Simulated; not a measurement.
## Molecular dynamics of SiH₅ClO (part 1 of 5)

SiH₅ClO, computed with RKS B3LYP/def2-SVP.

It belongs to a series of runs on one base structure; here: dynamics from the highest image of the converged band. Figures and captions count atoms from 1; the log counts them from 0 in places.

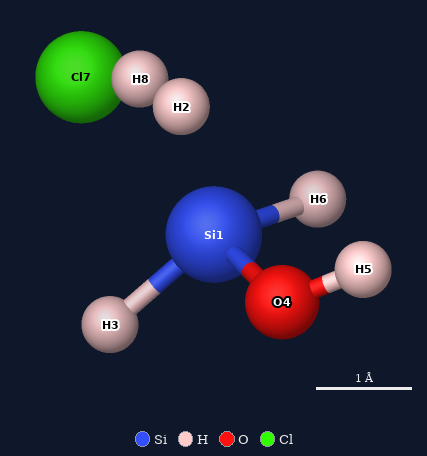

**Figure 1.** The starting structure (ball-and-stick view, seen at a tilt; atoms are numbered from 1 in the order of the input). Bond lengths as drawn: H–O 0.97 Å, H–Si 1.47 to 1.48 Å and O–Si 1.67 Å.

### Input file
```yaml
crystal:
  periodic: [false, false, false]
  atoms:
    - { symbol: Si, position_ang: [0.126919, -0.190632, -0.157018] }
    - { symbol: H, position_ang: [-0.188153, 0.059259, 1.551512] }
    - { symbol: H, position_ang: [1.456894, 0.191293, -0.647789] }
    - { symbol: O, position_ang: [-0.699632, 1.247194, -0.388463] }
    - { symbol: H, position_ang: [-1.659179, 1.24378, -0.278737] }
    - { symbol: H, position_ang: [-0.746899, -1.267254, -0.664348] }
    - { symbol: Cl, position_ang: [1.322407, -2.019148, 1.10412] }
    - { symbol: H, position_ang: [0.329444, -0.667692, 1.614923] }
basis:
  gaussian: { orbitals: def2-SVP }
hamiltonian:
  xc: b3lyp
md:
  timestep: 0.5
  n_steps: 200
  ensemble: nve
  temperature: 100.0
  initial_velocities: maxwell_boltzmann
  seed: 8120
```

Hardware: 1 thread of Arm Neoverse V1, 24 GiB of memory available, shared host.

Command:
```bash
dft run input.yaml --threads 1 --pin off --max-ram 2048MiB --backend cpu --events-out ev --progress --plain --runs-dir out
```

### Output
```
Engine: dft, aarch64-unknown-linux-gnu
Functional definition: B3LYP
  parameter a0 = 0.2
  parameter ax = 0.72
  parameter ac = 0.81
  exchange = (1 - a0 - ax)*slater_x + ax*b88_x + a0*exact_x
  correlation = (1 - ac)*vwn_rpa_c + ac*lyp_c
758 factors; integrals over basis functions are off by at most 4.5e-4 eV
mean field evaluation 1: about -22516.7062 eV, gradient 5.0e1 eV
mean field evaluation 2: about -22502.9569 eV, gradient 9.7e1 eV
mean field evaluation 4: about -22521.0649 eV, gradient 3.8e0 eV
mean field evaluation 8: about -22521.1035 eV, gradient 1.7e-2 eV
mean field -22521.10348516 eV, -827.6352877276 hartree, gradient 3.3e-5 eV, S^2 0.000000; 0 other end points of the search recorded, 0 dependent functions left out
the calculation of the forces begins
reference -22521.10369484 eV, -827.6352954328 hartree; 22, 22 occupied and 53, 53 virtual orbitals, 758 factors
md step     0: t =     0.00 fs  T =   100.0 K  F+E_penalty+E_count = -22521.10348516 eV  E_kin = 0.077556 eV  conserved = -22521.02592917 eV  (23 SCF iters)
these checks for a lower state are left out or cut short: starts, cluster_reference, orbital_swaps, neighbouring_geometries, increment
758 factors; integrals over basis functions are off by at most 4.5e-4 eV
mean field evaluation 16: about -22521.1001 eV, gradient 1.5e-3 eV
mean field -22521.09891991 eV, -827.6351199575 hartree, gradient 3.3e-5 eV, S^2 0.000000; 0 other end points of the search recorded, 0 dependent functions left out
the calculation of the forces begins
reference -22521.09912912 eV, -827.6351276459 hartree; 22, 22 occupied and 53, 53 virtual orbitals, 758 factors
md step     1: t =     0.50 fs  T =    94.2 K  F+E_penalty+E_count = -22521.09891991 eV  E_kin = 0.073071 eV  conserved = -22521.02584888 eV  (24 SCF iters)
[... from here on the SCF iterations and repeated set-up lines of each step are left out, up to the last step ...]
md step     2: t =     1.00 fs  T =    79.1 K  F+E_penalty+E_count = -22521.08690769 eV  E_kin = 0.061383 eV  conserved = -22521.02552501 eV  (24 SCF iters)
md step     3: t =     1.50 fs  T =    61.2 K  F+E_penalty+E_count = -22521.07260514 eV  E_kin = 0.047489 eV  conserved = -22521.02511659 eV  (24 SCF iters)
md step     4: t =     2.00 fs  T =    48.3 K  F+E_penalty+E_count = -22521.06233296 eV  E_kin = 0.037461 eV  conserved = -22521.02487210 eV  (22 SCF iters)
md step     5: t =     2.50 fs  T =    45.0 K  F+E_penalty+E_count = -22521.05984935 eV  E_kin = 0.034909 eV  conserved = -22521.02494005 eV  (22 SCF iters)
md step     6: t =     3.00 fs  T =    50.2 K  F+E_penalty+E_count = -22521.06415715 eV  E_kin = 0.038915 eV  conserved = -22521.02524179 eV  (22 SCF iters)
md step     7: t =     3.50 fs  T =    58.1 K  F+E_penalty+E_count = -22521.07064662 eV  E_kin = 0.045095 eV  conserved = -22521.02555211 eV  (24 SCF iters)
md step     8: t =     4.00 fs  T =    62.9 K  F+E_penalty+E_count = -22521.07444070 eV  E_kin = 0.048751 eV  conserved = -22521.02568936 eV  (24 SCF iters)
md step     9: t =     4.50 fs  T =    61.4 K  F+E_penalty+E_count = -22521.07320193 eV  E_kin = 0.047583 eV  conserved = -22521.02561915 eV  (24 SCF iters)
md step    10: t =     5.00 fs  T =    54.6 K  F+E_penalty+E_count = -22521.06779149 eV  E_kin = 0.042370 eV  conserved = -22521.02542162 eV  (24 SCF iters)
md step    11: t =     5.50 fs  T =    46.3 K  F+E_penalty+E_count = -22521.06113390 eV  E_kin = 0.035924 eV  conserved = -22521.02520955 eV  (24 SCF iters)
md step    12: t =     6.00 fs  T =    40.5 K  F+E_penalty+E_count = -22521.05647831 eV  E_kin = 0.031406 eV  conserved = -22521.02507221 eV  (22 SCF iters)
md step    13: t =     6.50 fs  T =    39.8 K  F+E_penalty+E_count = -22521.05595578 eV  E_kin = 0.030898 eV  conserved = -22521.02505764 eV  (22 SCF iters)
md step    14: t =     7.00 fs  T =    44.6 K  F+E_penalty+E_count = -22521.05977508 eV  E_kin = 0.034602 eV  conserved = -22521.02517341 eV  (22 SCF iters)
md step    15: t =     7.50 fs  T =    52.5 K  F+E_penalty+E_count = -22521.06609576 eV  E_kin = 0.040709 eV  conserved = -22521.02538667 eV  (22 SCF iters)
md step    16: t =     8.00 fs  T =    59.3 K  F+E_penalty+E_count = -22521.07158173 eV  E_kin = 0.045960 eV  conserved = -22521.02562219 eV  (24 SCF iters)
md step    17: t =     8.50 fs  T =    60.4 K  F+E_penalty+E_count = -22521.07264503 eV  E_kin = 0.046877 eV  conserved = -22521.02576769 eV  (24 SCF iters)
md step    18: t =     9.00 fs  T =    53.5 K  F+E_penalty+E_count = -22521.06721799 eV  E_kin = 0.041505 eV  conserved = -22521.02571343 eV  (24 SCF iters)
md step    19: t =     9.50 fs  T =    39.9 K  F+E_penalty+E_count = -22521.05639300 eV  E_kin = 0.030965 eV  conserved = -22521.02542834 eV  (24 SCF iters)
md step    20: t =    10.00 fs  T =    25.4 K  F+E_penalty+E_count = -22521.04474866 eV  E_kin = 0.019714 eV  conserved = -22521.02503470 eV  (24 SCF iters)
md step    21: t =    10.50 fs  T =    17.6 K  F+E_penalty+E_count = -22521.03838707 eV  E_kin = 0.013616 eV  conserved = -22521.02477121 eV  (22 SCF iters)
md step    22: t =    11.00 fs  T =    21.3 K  F+E_penalty+E_count = -22521.04132998 eV  E_kin = 0.016509 eV  conserved = -22521.02482120 eV  (22 SCF iters)
md step    23: t =    11.50 fs  T =    35.7 K  F+E_penalty+E_count = -22521.05281638 eV  E_kin = 0.027666 eV  conserved = -22521.02514988 eV  (23 SCF iters)
md step    24: t =    12.00 fs  T =    54.5 K  F+E_penalty+E_count = -22521.06781373 eV  E_kin = 0.042278 eV  conserved = -22521.02553599 eV  (24 SCF iters)
md step    25: t =    12.50 fs  T =    70.3 K  F+E_penalty+E_count = -22521.08029670 eV  E_kin = 0.054536 eV  conserved = -22521.02576027 eV  (24 SCF iters)
md step    26: t =    13.00 fs  T =    78.5 K  F+E_penalty+E_count = -22521.08659514 eV  E_kin = 0.060849 eV  conserved = -22521.02574599 eV  (24 SCF iters)
md step    27: t =    13.50 fs  T =    78.8 K  F+E_penalty+E_count = -22521.08668497 eV  E_kin = 0.061128 eV  conserved = -22521.02555716 eV  (24 SCF iters)
md step    28: t =    14.00 fs  T =    74.8 K  F+E_penalty+E_count = -22521.08334258 eV  E_kin = 0.058030 eV  conserved = -22521.02531237 eV  (24 SCF iters)
md step    29: t =    14.50 fs  T =    71.2 K  F+E_penalty+E_count = -22521.08033940 eV  E_kin = 0.055223 eV  conserved = -22521.02511659 eV  (24 SCF iters)
md step    30: t =    15.00 fs  T =    71.8 K  F+E_penalty+E_count = -22521.08075621 eV  E_kin = 0.055722 eV  conserved = -22521.02503451 eV  (23 SCF iters)
md step    31: t =    15.50 fs  T =    78.4 K  F+E_penalty+E_count = -22521.08591500 eV  E_kin = 0.060829 eV  conserved = -22521.02508639 eV  (23 SCF iters)
md step    32: t =    16.00 fs  T =    90.0 K  F+E_penalty+E_count = -22521.09502832 eV  E_kin = 0.069776 eV  conserved = -22521.02525198 eV  (24 SCF iters)
md step    33: t =    16.50 fs  T =   103.3 K  F+E_penalty+E_count = -22521.10554691 eV  E_kin = 0.080079 eV  conserved = -22521.02546760 eV  (24 SCF iters)
md step    34: t =    17.00 fs  T =   114.2 K  F+E_penalty+E_count = -22521.11421496 eV  E_kin = 0.088585 eV  conserved = -22521.02562949 eV  (23 SCF iters)
md step    35: t =    17.50 fs  T =   120.0 K  F+E_penalty+E_count = -22521.11872434 eV  E_kin = 0.093101 eV  conserved = -22521.02562342 eV  (23 SCF iters)
md step    36: t =    18.00 fs  T =   121.3 K  F+E_penalty+E_count = -22521.11944118 eV  E_kin = 0.094045 eV  conserved = -22521.02539633 eV  (23 SCF iters)
md step    37: t =    18.50 fs  T =   122.6 K  F+E_penalty+E_count = -22521.12009508 eV  E_kin = 0.095058 eV  conserved = -22521.02503699 eV  (23 SCF iters)
md step    38: t =    19.00 fs  T =   130.9 K  F+E_penalty+E_count = -22521.12630456 eV  E_kin = 0.101535 eV  conserved = -22521.02476980 eV  (23 SCF iters)
md step    39: t =    19.50 fs  T =   151.3 K  F+E_penalty+E_count = -22521.14216883 eV  E_kin = 0.117368 eV  conserved = -22521.02480123 eV  (23 SCF iters)
md step    40: t =    20.00 fs  T =   183.2 K  F+E_penalty+E_count = -22521.16722784 eV  E_kin = 0.142093 eV  conserved = -22521.02513463 eV  (24 SCF iters)
md step    41: t =    20.50 fs  T =   220.3 K  F+E_penalty+E_count = -22521.19642781 eV  E_kin = 0.170866 eV  conserved = -22521.02556147 eV  (23 SCF iters)
md step    42: t =    21.00 fs  T =   254.5 K  F+E_penalty+E_count = -22521.22321258 eV  E_kin = 0.197370 eV  conserved = -22521.02584266 eV  (23 SCF iters)
md step    43: t =    21.50 fs  T =   280.2 K  F+E_penalty+E_count = -22521.24315804 eV  E_kin = 0.217280 eV  conserved = -22521.02587781 eV  (23 SCF iters)
md step    44: t =    22.00 fs  T =   296.4 K  F+E_penalty+E_count = -22521.25563069 eV  E_kin = 0.229905 eV  conserved = -22521.02572607 eV  (23 SCF iters)
md step    45: t =    22.50 fs  T =   306.2 K  F+E_penalty+E_count = -22521.26303513 eV  E_kin = 0.237512 eV  conserved = -22521.02552304 eV  (23 SCF iters)
md step    46: t =    23.00 fs  T =   313.8 K  F+E_penalty+E_count = -22521.26879701 eV  E_kin = 0.243402 eV  conserved = -22521.02539510 eV  (23 SCF iters)
md step    47: t =    23.50 fs  T =   322.3 K  F+E_penalty+E_count = -22521.27538678 eV  E_kin = 0.249971 eV  conserved = -22521.02541563 eV  (23 SCF iters)
md step    48: t =    24.00 fs  T =   332.1 K  F+E_penalty+E_count = -22521.28314130 eV  E_kin = 0.257555 eV  conserved = -22521.02558620 eV  (23 SCF iters)
md step    49: t =    24.50 fs  T =   340.8 K  F+E_penalty+E_count = -22521.29018627 eV  E_kin = 0.264348 eV  conserved = -22521.02583788 eV  (23 SCF iters)
md step    50: t =    25.00 fs  T =   344.8 K  F+E_penalty+E_count = -22521.29348914 eV  E_kin = 0.267451 eV  conserved = -22521.02603766 eV  (22 SCF iters)
md step    51: t =    25.50 fs  T =   341.5 K  F+E_penalty+E_count = -22521.29086839 eV  E_kin = 0.264839 eV  conserved = -22521.02602913 eV  (23 SCF iters)
md step    52: t =    26.00 fs  T =   332.2 K  F+E_penalty+E_count = -22521.28331911 eV  E_kin = 0.257609 eV  conserved = -22521.02571052 eV  (22 SCF iters)
md step    53: t =    26.50 fs  T =   324.0 K  F+E_penalty+E_count = -22521.27642497 eV  E_kin = 0.251288 eV  conserved = -22521.02513727 eV  (23 SCF iters)
md step    54: t =    27.00 fs  T =   328.5 K  F+E_penalty+E_count = -22521.27936227 eV  E_kin = 0.254793 eV  conserved = -22521.02456950 eV  (23 SCF iters)
md step    55: t =    27.50 fs  T =   356.6 K  F+E_penalty+E_count = -22521.30090720 eV  E_kin = 0.276542 eV  conserved = -22521.02436540 eV  (22 SCF iters)
md step    56: t =    28.00 fs  T =   411.8 K  F+E_penalty+E_count = -22521.34410049 eV  E_kin = 0.319365 eV  conserved = -22521.02473507 eV  (24 SCF iters)
md step    57: t =    28.50 fs  T =   486.9 K  F+E_penalty+E_count = -22521.40318605 eV  E_kin = 0.377640 eV  conserved = -22521.02554632 eV  (24 SCF iters)
md step    58: t =    29.00 fs  T =   566.3 K  F+E_penalty+E_count = -22521.46558209 eV  E_kin = 0.439181 eV  conserved = -22521.02640112 eV  (23 SCF iters)
md step    59: t =    29.50 fs  T =   633.0 K  F+E_penalty+E_count = -22521.51781711 eV  E_kin = 0.490900 eV  conserved = -22521.02691760 eV  (23 SCF iters)
md step    60: t =    30.00 fs  T =   676.2 K  F+E_penalty+E_count = -22521.55135675 eV  E_kin = 0.524406 eV  conserved = -22521.02695116 eV  (23 SCF iters)
md step    61: t =    30.50 fs  T =   694.2 K  F+E_penalty+E_count = -22521.56502546 eV  E_kin = 0.538429 eV  conserved = -22521.02659623 eV  (25 SCF iters)
md step    62: t =    31.00 fs  T =   693.4 K  F+E_penalty+E_count = -22521.56379468 eV  E_kin = 0.537737 eV  conserved = -22521.02605771 eV  (22 SCF iters)
md step    63: t =    31.50 fs  T =   683.6 K  F+E_penalty+E_count = -22521.55573452 eV  E_kin = 0.530204 eV  conserved = -22521.02553029 eV  (24 SCF iters)
md step    64: t =    32.00 fs  T =   675.4 K  F+E_penalty+E_count = -22521.54895581 eV  E_kin = 0.523811 eV  conserved = -22521.02514526 eV  (24 SCF iters)
md step    65: t =    32.50 fs  T =   676.3 K  F+E_penalty+E_count = -22521.54946362 eV  E_kin = 0.524499 eV  conserved = -22521.02496444 eV  (24 SCF iters)
md step    66: t =    33.00 fs  T =   690.0 K  F+E_penalty+E_count = -22521.56011174 eV  E_kin = 0.535125 eV  conserved = -22521.02498710 eV  (24 SCF iters)
md step    67: t =    33.50 fs  T =   716.2 K  F+E_penalty+E_count = -22521.58057747 eV  E_kin = 0.555419 eV  conserved = -22521.02515887 eV  (23 SCF iters)
md step    68: t =    34.00 fs  T =   751.5 K  F+E_penalty+E_count = -22521.60824607 eV  E_kin = 0.582869 eV  conserved = -22521.02537697 eV  (22 SCF iters)
md step    69: t =    34.50 fs  T =   792.1 K  F+E_penalty+E_count = -22521.63985323 eV  E_kin = 0.614336 eV  conserved = -22521.02551700 eV  (23 SCF iters)
md step    70: t =    35.00 fs  T =   835.4 K  F+E_penalty+E_count = -22521.67340060 eV  E_kin = 0.647901 eV  conserved = -22521.02550001 eV  (23 SCF iters)
md step    71: t =    35.50 fs  T =   881.8 K  F+E_penalty+E_count = -22521.70929965 eV  E_kin = 0.683923 eV  conserved = -22521.02537706 eV  (23 SCF iters)
md step    72: t =    36.00 fs  T =   933.7 K  F+E_penalty+E_count = -22521.74950797 eV  E_kin = 0.724156 eV  conserved = -22521.02535219 eV  (23 SCF iters)
md step    73: t =    36.50 fs  T =   991.3 K  F+E_penalty+E_count = -22521.79447492 eV  E_kin = 0.768827 eV  conserved = -22521.02564798 eV  (23 SCF iters)
md step    74: t =    37.00 fs  T =  1049.1 K  F+E_penalty+E_count = -22521.83995204 eV  E_kin = 0.813673 eV  conserved = -22521.02627929 eV  (23 SCF iters)
md step    75: t =    37.50 fs  T =  1095.9 K  F+E_penalty+E_count = -22521.87692442 eV  E_kin = 0.849971 eV  conserved = -22521.02695363 eV  (23 SCF iters)
md step    76: t =    38.00 fs  T =  1120.2 K  F+E_penalty+E_count = -22521.89600710 eV  E_kin = 0.868776 eV  conserved = -22521.02723077 eV  (23 SCF iters)
md step    77: t =    38.50 fs  T =  1118.1 K  F+E_penalty+E_count = -22521.89395710 eV  E_kin = 0.867144 eV  conserved = -22521.02681303 eV  (23 SCF iters)
md step    78: t =    39.00 fs  T =  1098.8 K  F+E_penalty+E_count = -22521.87794058 eV  E_kin = 0.852156 eV  conserved = -22521.02578426 eV  (22 SCF iters)
md step    79: t =    39.50 fs  T =  1082.3 K  F+E_penalty+E_count = -22521.86405871 eV  E_kin = 0.839417 eV  conserved = -22521.02464132 eV  (23 SCF iters)
md step    80: t =    40.00 fs  T =  1090.5 K  F+E_penalty+E_count = -22521.86980233 eV  E_kin = 0.845767 eV  conserved = -22521.02403568 eV  (23 SCF iters)
md step    81: t =    40.50 fs  T =  1134.8 K  F+E_penalty+E_count = -22521.90440786 eV  E_kin = 0.880085 eV  conserved = -22521.02432307 eV  (23 SCF iters)
md step    82: t =    41.00 fs  T =  1209.8 K  F+E_penalty+E_count = -22521.96359800 eV  E_kin = 0.938286 eV  conserved = -22521.02531156 eV  (23 SCF iters)
md step    83: t =    41.50 fs  T =  1296.9 K  F+E_penalty+E_count = -22522.03228043 eV  E_kin = 1.005820 eV  conserved = -22521.02646061 eV  (24 SCF iters)
md step    84: t =    42.00 fs  T =  1373.4 K  F+E_penalty+E_count = -22522.09248144 eV  E_kin = 1.065192 eV  conserved = -22521.02728910 eV  (23 SCF iters)
md step    85: t =    42.50 fs  T =  1422.4 K  F+E_penalty+E_count = -22522.13076410 eV  E_kin = 1.103181 eV  conserved = -22521.02758307 eV  (23 SCF iters)
md step    86: t =    43.00 fs  T =  1437.1 K  F+E_penalty+E_count = -22522.14187758 eV  E_kin = 1.114531 eV  conserved = -22521.02734667 eV  (23 SCF iters)
md step    87: t =    43.50 fs  T =  1421.3 K  F+E_penalty+E_count = -22522.12902963 eV  E_kin = 1.102340 eV  conserved = -22521.02668987 eV  (23 SCF iters)
md step    88: t =    44.00 fs  T =  1388.0 K  F+E_penalty+E_count = -22522.10224991 eV  E_kin = 1.076450 eV  conserved = -22521.02579968 eV  (23 SCF iters)
md step    89: t =    44.50 fs  T =  1354.4 K  F+E_penalty+E_count = -22522.07534060 eV  E_kin = 1.050385 eV  conserved = -22521.02495565 eV  (23 SCF iters)
md step    90: t =    45.00 fs  T =  1337.1 K  F+E_penalty+E_count = -22522.06142927 eV  E_kin = 1.036973 eV  conserved = -22521.02445592 eV  (22 SCF iters)
md step    91: t =    45.50 fs  T =  1346.0 K  F+E_penalty+E_count = -22522.06836018 eV  E_kin = 1.043912 eV  conserved = -22521.02444809 eV  (22 SCF iters)
md step    92: t =    46.00 fs  T =  1381.7 K  F+E_penalty+E_count = -22522.09642090 eV  E_kin = 1.071592 eV  conserved = -22521.02482871 eV  (23 SCF iters)
md step    93: t =    46.50 fs  T =  1437.0 K  F+E_penalty+E_count = -22522.13980586 eV  E_kin = 1.114457 eV  conserved = -22521.02534846 eV  (23 SCF iters)
md step    94: t =    47.00 fs  T =  1501.5 K  F+E_penalty+E_count = -22522.19031973 eV  E_kin = 1.164508 eV  conserved = -22521.02581153 eV  (23 SCF iters)
md step    95: t =    47.50 fs  T =  1565.7 K  F+E_penalty+E_count = -22522.24044467 eV  E_kin = 1.214275 eV  conserved = -22521.02616964 eV  (23 SCF iters)
md step    96: t =    48.00 fs  T =  1621.8 K  F+E_penalty+E_count = -22522.28429768 eV  E_kin = 1.257829 eV  conserved = -22521.02646846 eV  (23 SCF iters)
md step    97: t =    48.50 fs  T =  1663.8 K  F+E_penalty+E_count = -22522.31715070 eV  E_kin = 1.290413 eV  conserved = -22521.02673767 eV  (23 SCF iters)
md step    98: t =    49.00 fs  T =  1686.8 K  F+E_penalty+E_count = -22522.33509576 eV  E_kin = 1.308180 eV  conserved = -22521.02691532 eV  (23 SCF iters)
md step    99: t =    49.50 fs  T =  1688.0 K  F+E_penalty+E_count = -22522.33596840 eV  E_kin = 1.309113 eV  conserved = -22521.02685561 eV  (22 SCF iters)
md step   100: t =    50.00 fs  T =  1669.7 K  F+E_penalty+E_count = -22522.32140474 eV  E_kin = 1.294974 eV  conserved = -22521.02643084 eV  (22 SCF iters)
md step   101: t =    50.50 fs  T =  1641.1 K  F+E_penalty+E_count = -22522.29847582 eV  E_kin = 1.272777 eV  conserved = -22521.02569894 eV  (23 SCF iters)
md step   102: t =    51.00 fs  T =  1616.3 K  F+E_penalty+E_count = -22522.27855603 eV  E_kin = 1.253572 eV  conserved = -22521.02498390 eV  (22 SCF iters)
md step   103: t =    51.50 fs  T =  1608.8 K  F+E_penalty+E_count = -22522.27245848 eV  E_kin = 1.247756 eV  conserved = -22521.02470280 eV  (22 SCF iters)
md step   104: t =    52.00 fs  T =  1623.9 K  F+E_penalty+E_count = -22522.28446184 eV  E_kin = 1.259454 eV  conserved = -22521.02500757 eV  (23 SCF iters)
md step   105: t =    52.50 fs  T =  1656.3 K  F+E_penalty+E_count = -22522.31018012 eV  E_kin = 1.284543 eV  conserved = -22521.02563662 eV  (23 SCF iters)
md step   106: t =    53.00 fs  T =  1694.3 K  F+E_penalty+E_count = -22522.34022128 eV  E_kin = 1.314030 eV  conserved = -22521.02619115 eV  (23 SCF iters)
md step   107: t =    53.50 fs  T =  1727.0 K  F+E_penalty+E_count = -22522.36585639 eV  E_kin = 1.339364 eV  conserved = -22521.02649266 eV  (22 SCF iters)
md step   108: t =    54.00 fs  T =  1747.3 K  F+E_penalty+E_count = -22522.38177519 eV  E_kin = 1.355164 eV  conserved = -22521.02661088 eV  (23 SCF iters)
md step   109: t =    54.50 fs  T =  1752.0 K  F+E_penalty+E_count = -22522.38543846 eV  E_kin = 1.358811 eV  conserved = -22521.02662736 eV  (23 SCF iters)
md step   110: t =    55.00 fs  T =  1740.1 K  F+E_penalty+E_count = -22522.37608446 eV  E_kin = 1.349567 eV  conserved = -22521.02651772 eV  (23 SCF iters)
md step   111: t =    55.50 fs  T =  1713.5 K  F+E_penalty+E_count = -22522.35511386 eV  E_kin = 1.328884 eV  conserved = -22521.02623021 eV  (23 SCF iters)
md step   112: t =    56.00 fs  T =  1677.5 K  F+E_penalty+E_count = -22522.32682392 eV  E_kin = 1.301034 eV  conserved = -22521.02578942 eV  (23 SCF iters)
md step   113: t =    56.50 fs  T =  1641.0 K  F+E_penalty+E_count = -22522.29801261 eV  E_kin = 1.272711 eV  conserved = -22521.02530210 eV  (23 SCF iters)
```

Run time: the B3LYP/def2-SVP dynamics run behind this (8 atoms in its input) took 7 min of wall time on one thread of Arm Neoverse V1. The machine was shared, and the program was a development build.
